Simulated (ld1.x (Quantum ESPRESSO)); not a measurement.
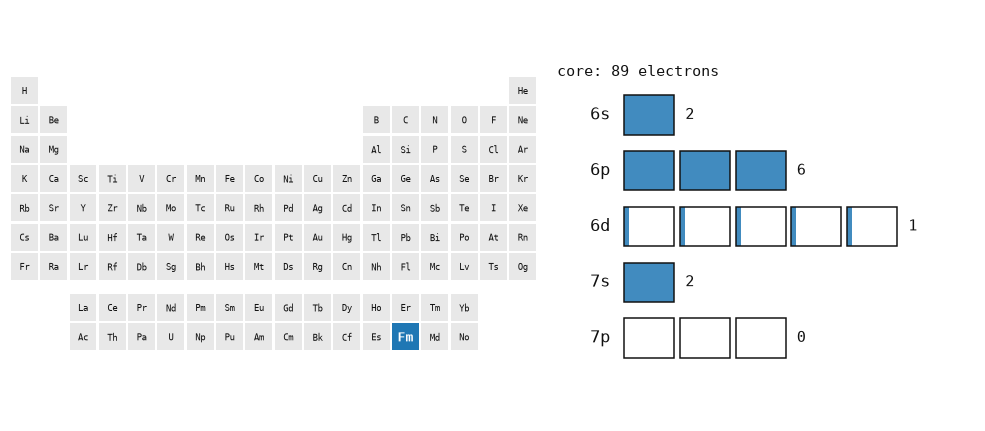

Left, the place of fermium in the periodic table; right, the valence shells of the reference configuration: a box for each of the 2l + 1 orbitals, shaded by the share of the shell that is filled, with the electron count at the right.

Fm: pseudopotential generation (part 1 of 2)

System: fermium (Fm, Z = 100), core [Xe] 4f14 5d10 5f11, reference valence 6s2 6p6 6d1 7s2 7p0, valence charge 11.
Method: ultrasoft potential, LDA (PZ), scalar-relativistic, made with ld1.x (Quantum ESPRESSO) 7.5.

## The input
```
 &input
   title='Fm', zed=100., rel=1, dft='PZ', iswitch=3,
   config='[Rn] 5f11 6d1 7s2 7p0',
   nld=3, rlderiv=3.10, eminld=-7.0, emaxld=5.0, deld=0.02
 /
 &inputp
   pseudotype=3, tm=.true., lloc=-1, rcloc=2.85,
   nlcc=.true., new_core_ps=.true., rcore=1.65,
   which_augfun='PSQ', rmatch_augfun_nc=.true.,
   file_pseudopw='Fm.UPF', file_wfcaegen='ae.wfc', file_wfcncgen='nc.wfc', file_beta='beta', file_chi='chi', file_wfcusgen='us.wfc'
 /
6
6S  1  0   2.00   0.00  1.76  1.86  0.0
7S  2  0   2.00   0.00  1.76  1.86  0.0
6P  2  1   6.00   0.00  2.35  2.85  0.0
7P  3  1   0.00   0.00  2.35  2.85  0.0
6D  3  2   1.00   0.00  1.75  2.40  0.0
6D  3  2   0.00   0.20  1.75  2.40  0.0
 &test
   configts(1)='6s2 6p6 6d1 7s2 7p0'
 /
```

## Input of the test run
```
 &input
   title='Fm', zed=100., rel=1, dft='PZ', iswitch=2,
   config='[Rn] 5f11 6d1 7s2 7p0'
 /
 &test
   file_pseudo='Fm.UPF', nconf=10,
   configts(1)='6s2 6p6 6d1 7s2 7p0',
   configts(2)='6s2 6p6 6d1 7s1 7p0',
   configts(3)='6s2 6p6 6d1 7s0 7p0',
   configts(4)='6s2 6p6 6d0 7s0 7p0',
   configts(5)='6s2 6p6 6d1 7s0 7p1',
   configts(6)='6s2 6p6 6d1 7s1.5 7p0',
   configts(7)='6s2 6p6 6d2 7s1 7p0',
   configts(8)='6s2 6p6 6d0 7s2 7p0',
   configts(9)='6s2 6p6 6d1 7s2 7p0', lsdts(9)=1,
   configts(10)='6s2 6p6 6d1 7s1 7p0', lsdts(10)=1
 /
```

Hardware: 1 CPU thread, shared host.

Run as:
```bash
ld1.x < Fm.in > Fm.out
```

## Output
```
     Program LD1 v.7.5
     --------------------------- All-electron run ----------------------------

     Fm
     scalar relativistic calculation

     atomic number is100.00
     dft =PZ   lsd =0 sic =0 latt =0  beta=0.20 tr2=1.0E-14
     Exchange-correlation= PZ
                           (   1   1   0   0   0   0   0)
     mesh =1297 r(mesh) =  98.97129 a.u. xmin = -7.00 dx = 0.01250
     1 Ry =  13.60569312 eV, c = 137.03599908

     n l     nl                  e(Ry)          e(Ha)          e(eV)
     1 0     1S 1( 2.00)    -10502.6017     -5251.3008   -142895.1754
     2 0     2S 1( 2.00)     -2029.7075     -1014.8537    -27615.5769
     2 1     2P 1( 6.00)     -1627.6198      -813.8099    -22144.8959
     3 0     3S 1( 2.00)      -525.9190      -262.9595     -7155.4926
     3 1     3P 1( 6.00)      -416.5804      -208.2902     -5667.8653
     4 0     4S 1( 2.00)      -140.4432       -70.2216     -1910.8277
     4 1     4P 1( 6.00)      -104.9083       -52.4542     -1427.3504
     3 2     3D 1(10.00)      -334.5841      -167.2921     -4552.2492
     5 0     5S 1( 2.00)       -32.5940       -16.2970      -443.4642
     5 1     5P 1( 6.00)       -21.1620       -10.5810      -287.9233
     4 2     4D 1(10.00)       -73.6947       -36.8474     -1002.6679
     6 0     6S 1( 2.00)        -4.7447        -2.3723       -64.5544
     5 2     5D 1(10.00)       -10.4479        -5.2240      -142.1511
     4 3     4F 1(14.00)       -42.1036       -21.0518      -572.8485
     6 1     6P 1( 6.00)        -2.0851        -1.0426       -28.3693
     5 3     5F 1(11.00)        -0.7220        -0.3610        -9.8238
     6 2     6D 1( 1.00)        -0.1311        -0.0656        -1.7840
     7 0     7S 1( 2.00)        -0.3721        -0.1860        -5.0626
     7 1     7P 1( 0.00)        -0.0856        -0.0428        -1.1647

     final scf error:  4.5E-15 reached in  33 iterations

     Etot =  -69433.274139 Ry,  -34716.637070 Ha, -944687.820466 eV

     Ekin =   85305.382414 Ry,   42652.691207 Ha, 1160638.854861 eV
     Encl = -179162.824387 Ry,  -89581.412194 Ha,-2437634.407659 eV
     Eh   =   25492.271730 Ry,   12746.135865 Ha,  346840.026168 eV
     Exc  =   -1068.103896 Ry,    -534.051948 Ha,  -14532.293835 eV

     normalization and overlap integrals

     s(1S/1S) =  1.000000  <r> =   0.0120  <r2> =    0.0002  r(max) =   0.0069
     s(2S/2S) =  1.000000  <r> =   0.0502  <r2> =    0.0030  r(max) =   0.0421
     s(2P/2P) =  1.000000  <r> =   0.0481  <r2> =    0.0028  r(max) =   0.0372
     s(3S/3S) =  1.000000  <r> =   0.1300  <r2> =    0.0194  r(max) =   0.1203
     s(3P/3P) =  1.000000  <r> =   0.1364  <r2> =    0.0216  r(max) =   0.1249
     s(4S/4S) =  1.000000  <r> =   0.2792  <r2> =    0.0879  r(max) =   0.2678
     s(4P/4P) =  1.000000  <r> =   0.3050  <r2> =    0.1055  r(max) =   0.2886
     s(3D/3D) =  1.000000  <r> =   0.1247  <r2> =    0.0182  r(max) =   0.1023
     s(5S/5S) =  1.000000  <r> =   0.5654  <r2> =    0.3574  r(max) =   0.5392
     s(5P/5P) =  1.000000  <r> =   0.6426  <r2> =    0.4635  r(max) =   0.6110
     s(4D/4D) =  1.000000  <r> =   0.3151  <r2> =    0.1141  r(max) =   0.2922
     s(6S/6S) =  1.000000  <r> =   1.2385  <r2> =    1.7149  r(max) =   1.1273
     s(5D/5D) =  1.000000  <r> =   0.7417  <r2> =    0.6246  r(max) =   0.6753
     s(4F/4F) =  1.000000  <r> =   0.3047  <r2> =    0.1078  r(max) =   0.2484
     s(6P/6P) =  1.000000  <r> =   1.5778  <r2> =    2.8122  r(max) =   1.3769
     s(5F/5F) =  1.000000  <r> =   1.0781  <r2> =    1.4284  r(max) =   0.8248
     s(6D/6D) =  1.000000  <r> =   3.1833  <r2> =   12.6024  r(max) =   2.1594
     s(7S/7S) =  1.000000  <r> =   3.5858  <r2> =   14.6124  r(max) =   3.0263
     s(7P/7P) =  1.000000  <r> =   5.7288  <r2> =   38.0174  r(max) =   4.6289

     ------------------------ End of All-electron run ------------------------

     --------------------- Generating US pseudopotential ---------------------

      Generating local potential from pseudized AE potential:
      Matching radius rcloc =   2.8500

      Local pseudo, rcloc= 2.843 Estimated cut-off energy=     3.07 Ry

      Computing core charge for nlcc:

       r > 1.66 : true rho core
      Core charge pseudized with two Bessel functions
      Integrated core pseudo-charge :  12.00
      Wfc-us  6S rcutus= 1.859  Estimated cut-off energy=    15.86 Ry
      Wfc-us  7S rcutus= 1.859  Estimated cut-off energy=    31.13 Ry
      Wfc-us  6P rcutus= 2.843  Estimated cut-off energy=    10.86 Ry
      Wfc-us  7P rcutus= 2.843  Estimated cut-off energy=    20.29 Ry
      Wfc-us  6D rcutus= 2.387  Estimated cut-off energy=    19.63 Ry
      Wfc-us  6D rcutus= 2.387  Estimated cut-off energy=    20.37 Ry

     Q pseudized with Bessel functions
     Expected ecutrho=     122.5417 due to l1=  2   l2=  2

     ------------------- End of pseudopotential generation -------------------

     --------------------------- All-electron run ----------------------------

     Fm
     scalar relativistic calculation

     atomic number is100.00
     dft =PZ   lsd =0 sic =0 latt =0  beta=0.20 tr2=1.0E-14
     Exchange-correlation= PZ
                           (   1   1   0   0   0   0   0)
     mesh =1297 r(mesh) =  98.97129 a.u. xmin = -7.00 dx = 0.01250
     1 Ry =  13.60569312 eV, c = 137.03599908

     n l     nl                  e(Ry)          e(Ha)          e(eV)
     1 0     1S 1( 2.00)    -10502.6017     -5251.3008   -142895.1754
     2 0     2S 1( 2.00)     -2029.7075     -1014.8537    -27615.5769
     2 1     2P 1( 6.00)     -1627.6198      -813.8099    -22144.8959
     3 0     3S 1( 2.00)      -525.9190      -262.9595     -7155.4926
     3 1     3P 1( 6.00)      -416.5804      -208.2902     -5667.8653
     4 0     4S 1( 2.00)      -140.4432       -70.2216     -1910.8277
     4 1     4P 1( 6.00)      -104.9083       -52.4542     -1427.3504
     3 2     3D 1(10.00)      -334.5841      -167.2921     -4552.2492
     5 0     5S 1( 2.00)       -32.5940       -16.2970      -443.4642
     5 1     5P 1( 6.00)       -21.1620       -10.5810      -287.9233
     4 2     4D 1(10.00)       -73.6947       -36.8474     -1002.6679
     6 0     6S 1( 2.00)        -4.7447        -2.3723       -64.5544
     5 2     5D 1(10.00)       -10.4479        -5.2240      -142.1511
     4 3     4F 1(14.00)       -42.1036       -21.0518      -572.8485
     6 1     6P 1( 6.00)        -2.0851        -1.0426       -28.3693
     5 3     5F 1(11.00)        -0.7220        -0.3610        -9.8238
     6 2     6D 1( 1.00)        -0.1311        -0.0656        -1.7840
     7 0     7S 1( 2.00)        -0.3721        -0.1860        -5.0626
     7 1     7P 1( 0.00)        -0.0856        -0.0428        -1.1647

     final scf error:  4.5E-15 reached in  33 iterations

     Etot =  -69433.274139 Ry,  -34716.637070 Ha, -944687.820466 eV

     Ekin =   85305.382414 Ry,   42652.691207 Ha, 1160638.854861 eV
     Encl = -179162.824387 Ry,  -89581.412194 Ha,-2437634.407659 eV
     Eh   =   25492.271730 Ry,   12746.135865 Ha,  346840.026168 eV
     Exc  =   -1068.103896 Ry,    -534.051948 Ha,  -14532.293835 eV

     normalization and overlap integrals

     s(1S/1S) =  1.000000  <r> =   0.0120  <r2> =    0.0002  r(max) =   0.0069
     s(2S/2S) =  1.000000  <r> =   0.0502  <r2> =    0.0030  r(max) =   0.0421
     s(2P/2P) =  1.000000  <r> =   0.0481  <r2> =    0.0028  r(max) =   0.0372
     s(3S/3S) =  1.000000  <r> =   0.1300  <r2> =    0.0194  r(max) =   0.1203
     s(3P/3P) =  1.000000  <r> =   0.1364  <r2> =    0.0216  r(max) =   0.1249
     s(4S/4S) =  1.000000  <r> =   0.2792  <r2> =    0.0879  r(max) =   0.2678
     s(4P/4P) =  1.000000  <r> =   0.3050  <r2> =    0.1055  r(max) =   0.2886
     s(3D/3D) =  1.000000  <r> =   0.1247  <r2> =    0.0182  r(max) =   0.1023
     s(5S/5S) =  1.000000  <r> =   0.5654  <r2> =    0.3574  r(max) =   0.5392
     s(5P/5P) =  1.000000  <r> =   0.6426  <r2> =    0.4635  r(max) =   0.6110
     s(4D/4D) =  1.000000  <r> =   0.3151  <r2> =    0.1141  r(max) =   0.2922
     s(6S/6S) =  1.000000  <r> =   1.2385  <r2> =    1.7149  r(max) =   1.1273
     s(5D/5D) =  1.000000  <r> =   0.7417  <r2> =    0.6246  r(max) =   0.6753
     s(4F/4F) =  1.000000  <r> =   0.3047  <r2> =    0.1078  r(max) =   0.2484
     s(6P/6P) =  1.000000  <r> =   1.5778  <r2> =    2.8122  r(max) =   1.3769
     s(5F/5F) =  1.000000  <r> =   1.0781  <r2> =    1.4284  r(max) =   0.8248
     s(6D/6D) =  1.000000  <r> =   3.1833  <r2> =   12.6024  r(max) =   2.1594
     s(7S/7S) =  1.000000  <r> =   3.5858  <r2> =   14.6124  r(max) =   3.0263
     s(7P/7P) =  1.000000  <r> =   5.7288  <r2> =   38.0174  r(max) =   4.6289

     ------------------------ End of All-electron run ------------------------

     Computing logarithmic derivative in   3.08360
     Computing logarithmic derivative in   3.08360
     Computing the partial wave expansion
     R is outside the sphere for l=    0 j= 0.00
     R is outside the sphere for l=    0 j= 0.00
     R is outside the sphere for l=    1 j= 0.00
     R is outside the sphere for l=    1 j= 0.00
     R is outside the sphere for l=    2 j= 0.00
     R is outside the sphere for l=    2 j= 0.00

     ---------------------- Testing the pseudopotential ----------------------

     Fm
     scalar relativistic calculation

     atomic number is100.00   valence charge is 11.00
     dft =PZ   lsd =0 sic =0 latt =0  beta=0.20 tr2=1.0E-14
     mesh =1297 r(mesh) =  98.97129 xmin = -7.00 dx = 0.01250

     n l     nl             e AE (Ry)        e PS (Ry)    De AE-PS (Ry)
     1 0     6S   1( 2.00)       -4.74466       -4.74459       -0.00007
     2 1     6P   1( 6.00)       -2.08511       -2.08506       -0.00005
     3 2     6D   1( 1.00)       -0.13112       -0.13111       -0.00001
     2 0     7S   1( 2.00)       -0.37210       -0.37209       -0.00001
     3 1     7P   1( 0.00)       -0.08561       -0.08561        0.00001

     eps = 1.4E-16  iter =  6

     Etot =  -69433.274139 Ry,  -34716.637070 Ha, -944687.820466 eV
     Etotps =   -96.931333 Ry,     -48.465667 Ha,   -1318.817977 eV

     Ekin =      19.148277 Ry,       9.574139 Ha,     260.525583 eV
     Encl =    -130.799298 Ry,     -65.399649 Ha,   -1779.615111 eV
     Ehrt =      57.743136 Ry,      28.871568 Ha,     785.635390 eV
     Ecxc =     -31.784519 Ry,     -15.892260 Ha,    -432.450414 eV
     (Ecc =     -17.701081 Ry,      -8.850540 Ha,    -240.835469 eV)
     Epseu=     -11.238930 Ry,      -5.619465 Ha,    -152.913426 eV

     ---------------------- End of pseudopotential test ----------------------
```

## Output of the test run (extracts)
```
     ---------------------- Testing the pseudopotential ----------------------

     Fm
     scalar relativistic calculation

     atomic number is100.00   valence charge is 11.00
     dft =PZ   lsd =0 sic =0 latt =0  beta=0.20 tr2=1.0E-14
     mesh =1297 r(mesh) =  98.97129 xmin = -7.00 dx = 0.01250

     n l     nl             e AE (Ry)        e PS (Ry)    De AE-PS (Ry)
     1 0     6S   1( 2.00)       -4.74466       -4.74459       -0.00007
     2 1     6P   1( 6.00)       -2.08511       -2.08506       -0.00005
     3 2     6D   1( 1.00)       -0.13112       -0.13111       -0.00001
     2 0     7S   1( 2.00)       -0.37210       -0.37209       -0.00001
     3 1     7P   1( 0.00)       -0.08561       -0.08561        0.00001

     eps = 1.3E-16  iter =  6

     Etot =  -69433.274140 Ry,  -34716.637070 Ha, -944687.820468 eV
     Etotps =   -96.931333 Ry,     -48.465667 Ha,   -1318.817977 eV

     Ekin =      19.148277 Ry,       9.574139 Ha,     260.525583 eV
     Encl =    -130.799298 Ry,     -65.399649 Ha,   -1779.615111 eV
     Ehrt =      57.743136 Ry,      28.871568 Ha,     785.635391 eV
     Ecxc =     -31.784519 Ry,     -15.892260 Ha,    -432.450414 eV
     (Ecc =     -17.701081 Ry,      -8.850540 Ha,    -240.835469 eV)
     Epseu=     -11.238930 Ry,      -5.619465 Ha,    -152.913426 eV

     ---------------------- End of pseudopotential test ----------------------

     ---------------------- Testing the pseudopotential ----------------------

     Fm
     scalar relativistic calculation

     atomic number is100.00   valence charge is 11.00
     dft =PZ   lsd =0 sic =0 latt =0  beta=0.20 tr2=1.0E-14
     mesh =1297 r(mesh) =  98.97129 xmin = -7.00 dx = 0.01250

     n l     nl             e AE (Ry)        e PS (Ry)    De AE-PS (Ry)
     1 0     6S   1( 2.00)       -5.24484       -5.25443        0.00959  !
     2 1     6P   1( 6.00)       -2.58378       -2.59032        0.00655  !
     3 2     6D   1( 1.00)       -0.57945       -0.58106        0.00160
     2 0     7S   1( 1.00)       -0.79376       -0.79566        0.00190
     3 1     7P   1( 0.00)       -0.42236       -0.42004       -0.00232

     eps = 2.0E-15  iter =  7

     Etot =  -69432.696658 Ry,  -34716.348329 Ha, -944679.963425 eV
     Etotps =   -96.352783 Ry,     -48.176391 Ha,   -1310.946392 eV
     dEtot_ae =       0.577482 Ry
     dEtot_ps =       0.578551 Ry,   Delta E=      -0.001069 Ry

     Ekin =      18.654185 Ry,       9.327092 Ha,     253.803116 eV
     Encl =    -125.204569 Ry,     -62.602284 Ha,   -1703.494939 eV
     Ehrt =      52.516386 Ry,      26.258193 Ha,     714.521832 eV
     Ecxc =     -31.418713 Ry,     -15.709357 Ha,    -427.473372 eV
     (Ecc =     -17.701081 Ry,      -8.850540 Ha,    -240.835469 eV)
     Epseu=     -10.900072 Ry,      -5.450036 Ha,    -148.303028 eV

     ---------------------- End of pseudopotential test ----------------------

     ---------------------- Testing the pseudopotential ----------------------

     Fm
     scalar relativistic calculation

     atomic number is100.00   valence charge is 11.00
     dft =PZ   lsd =0 sic =0 latt =0  beta=0.20 tr2=1.0E-14
     mesh =1297 r(mesh) =  98.97129 xmin = -7.00 dx = 0.01250

     n l     nl             e AE (Ry)        e PS (Ry)    De AE-PS (Ry)
     1 0     6S   1( 2.00)       -5.82697       -5.85731        0.03034  !
     2 1     6P   1( 6.00)       -3.16120       -3.18269        0.02149  !
     3 2     6D   1( 1.00)       -1.09372       -1.10123        0.00752  !
     2 0     7S   1( 0.00)       -1.25744       -1.26599        0.00855  !
     3 1     7P   1( 0.00)       -0.80031       -0.79255       -0.00776  !

     eps = 3.0E-15  iter =  9

     Etot =  -69431.673506 Ry,  -34715.836753 Ha, -944666.042742 eV
     Etotps =   -95.324427 Ry,     -47.662214 Ha,   -1296.954902 eV
     dEtot_ae =       1.600633 Ry
     dEtot_ps =       1.606906 Ry,   Delta E=      -0.006273 Ry

     Ekin =      17.740074 Ry,       8.870037 Ha,     241.365999 eV
     Encl =    -118.597894 Ry,     -59.298947 Ha,   -1613.606551 eV
     Ehrt =      46.905894 Ry,      23.452947 Ha,     638.187200 eV
     Ecxc =     -30.989875 Ry,     -15.494937 Ha,    -421.638728 eV
     (Ecc =     -17.701081 Ry,      -8.850540 Ha,    -240.835469 eV)
     Epseu=     -10.382626 Ry,      -5.191313 Ha,    -141.262823 eV

     ---------------------- End of pseudopotential test ----------------------
```

(Continued in part 2.) Outcome of the run: generated.

The calculation behind this took 1.8 s of wall time on one thread (processor not recorded).
